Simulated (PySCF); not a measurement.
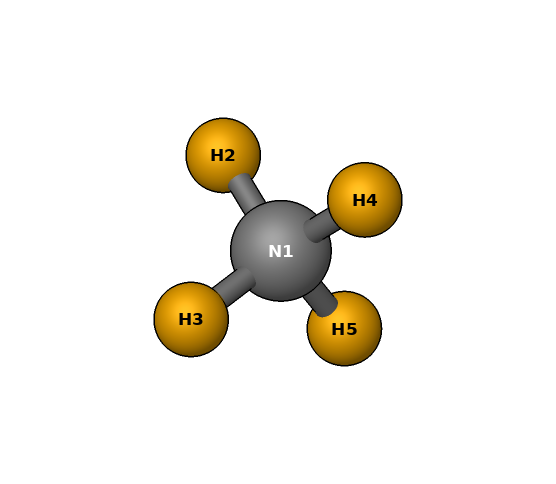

The questions are on IAO charges. State: charge +1, singlet. The geometry was computed by an optimisation with GFN2-xTB. No frequency run is at hand to confirm it as a minimum. Level of theory: PBE0/pcSseg-1, gas phase (PySCF 2.14.0).

Give the IAO charges atom by atom.

| atom | value (e) |
| --- | --- |
| N1 | −0.45 |
| H2 | 0.36 |
| H3 | 0.36 |
| H4 | 0.36 |
| H5 | 0.36 |

The PBE0/pcSseg-1 NMR shielding run behind this (5 atoms in its input) took 1.2 s of wall time on one thread (processor not recorded).
